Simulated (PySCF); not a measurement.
# CCSD(T)/6-31G(d) (spherical functions) run of C4H6 (1,3-butadiene)

What is the vertical ionisation energy of C4H6 (1,3-butadiene) at CCSD(T)/6-31G* (spherical functions)? The job is set up through a Python script.

The results are computed with PySCF 2.14.0.

1 further run of the same task is left out (set aside as unsound or not needed).

**1. The molecule**

C4H6: 10 atoms, total charge 0, spin state singlet. SMILES: `C=CC=C`. The shape is that of a PBE0-D4/def2-TZVP optimisation. This is one conformer, not always the lowest.

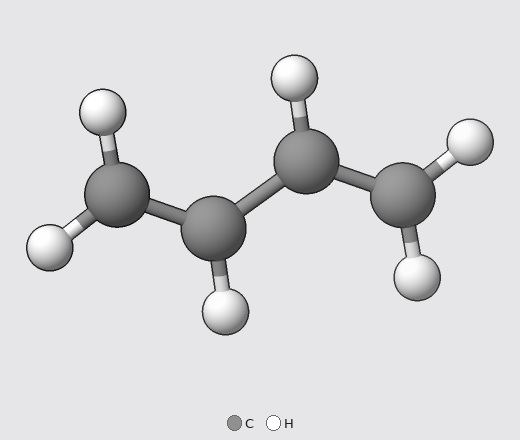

Viewed from a chosen angle; carbon grey, hydrogen white.

**2. The energy at CCSD(T)/6-31G(d) (spherical functions)**

input.py reads:

```python
from pyscf import gto, cc

mol = gto.M(
    atom='''
C     -2.340804     1.544284    -2.024653
C     -1.043885     0.856802     0.020220
C      1.075443    -0.875888    -0.019275
C      2.372173    -1.563748     2.025786
H     -1.860813     0.818440    -3.881875
H     -3.915513     2.846683    -1.911269
H     -1.569984     1.616094     1.857223
H      1.601732    -1.634991    -1.856278
H      1.891616    -0.838283     3.883198
H      3.946882    -2.865959     1.912403
''',
    spin=0,
    verbose=3,
    basis='6-31g*',
    unit='bohr',
    max_memory=1860,
)

mf = mol.RHF()
mf.conv_tol = 1e-10
mf.kernel()
if not mf.converged:
    mf = mf.newton().run(mf.mo_coeff, mf.mo_occ)

mycc = cc.CCSD(mf, frozen=4)
mycc.kernel()
e_t = mycc.ccsd_t()
etot = mycc.e_tot + e_t
print('E(%s) = %.9f' % ('CCSD(T)', etot))
```

Launch:

```console
$ OMP_NUM_THREADS=1 python input.py
```

Output:

```text
converged SCF energy = -154.918252849112
E(CCSD) = -155.4605634174273  E_corr = -0.5423105683157737
CCSD(T) correction = -0.0201781555243436
E(CCSD(T)) = -155.480741573
```

It took 4.8 s on 1 thread of Intel Xeon 6975P-C (Granite Rapids), shared host; peak memory 0.25 GiB.

**3. The doublet cation**

run.py reads:

```python
from pyscf import gto, cc

mol = gto.M(
    atom='''
C       -1.238700       0.817200      -1.071400
C       -0.552400       0.453400       0.010700
C        0.569100      -0.463500      -0.010200
C        1.255300      -0.827500       1.072000
H       -0.984700       0.433100      -2.054200
H       -2.072000       1.506400      -1.011400
H       -0.830800       0.855200       0.982800
H        0.847600      -0.865200      -0.982300
H        1.001000      -0.443600       2.054900
H        2.088600      -1.516600       1.012000
''',
    max_memory=1860,
    basis='6-31g*',
    verbose=4,
    spin=1,
    charge=1,
)

hf = mol.UHF()
hf.conv_tol = 1e-10
hf.kernel()
if not hf.converged:
    hf = hf.newton().run(hf.mo_coeff, hf.mo_occ)

mycc = cc.CCSD(hf, frozen=4)
mycc.kernel()
e_t = mycc.ccsd_t()
e_tot = mycc.e_tot + e_t
print('E = %.10f Eh' % e_tot)
```

Launch:

```console
$ OMP_NUM_THREADS=1 python run.py
```

Output:

```text
PySCF version 2.14.0

[... 98 lines left out ...]
converged SCF energy = -154.644750539489  <S^2> = 0.88652099  2S+1 = 2.1321548
[... 12 lines left out ...]
Init t2, MP2 energy = -0.448294658733265
[... 14 lines left out ...]
UCCSD converged
[... 2 lines left out ...]
E = -155.1607278467 Eh
```

It took 24 s on 1 thread of Intel Xeon 6975P-C (Granite Rapids), shared host; peak memory 0.8 GiB.

**4. Results**

At CCSD(T)/6-31G* (spherical functions), 4 core orbitals frozen:

| quantity | value |
| --- | --- |
| singlet C4H6: total energy | -155.48074 Eh |
| singlet C4H6: dipole moment (Hartree–Fock density) | 0.00 D |
| singlet C4H6: HOMO energy (Hartree–Fock orbitals) | -8.65 eV |
| singlet C4H6: LUMO energy (Hartree–Fock orbitals) | 3.52 eV |
| singlet C4H6: HOMO–LUMO gap (Hartree–Fock orbitals) | 12.17 eV |
| singlet C4H6: correlation energy (4 core orbitals frozen) | -562.5 mEh |
| singlet C4H6: (T) correction | -20.18 mEh |
| singlet C4H6: T1 diagnostic | 0.011 |
| doublet cation: total energy | -155.16073 Eh |
| doublet cation: HOMO energy (Hartree–Fock orbitals) (highest over α and β) | -16.79 eV |
| doublet cation: LUMO energy (Hartree–Fock orbitals) (lowest over α and β) | -6.39 eV |
| doublet cation: correlation energy (4 core orbitals frozen) | -516.0 mEh |
| doublet cation: (T) correction | -17.39 mEh |
| doublet cation: ⟨S²⟩ of the reference determinant | 0.887 |
| doublet cation: T1 diagnostic | 0.023 |
| vertical ionisation energy (to the doublet cation) | 8.708 eV |

Removing an electron at fixed nuclei costs 8.71 eV (201 kcal/mol). The triples (singlet C4H6) make up 3.6 % of the correlation energy. ⟨S²⟩ (doublet cation) is 0.89 where a pure doublet has 0.75: the reference is spin-contaminated. Mulliken charges (doublet cation) of the mean-field density run from -0.28 on C1 to +0.30 on H6. The triples (doublet cation) make up 3.4 % of the correlation energy.
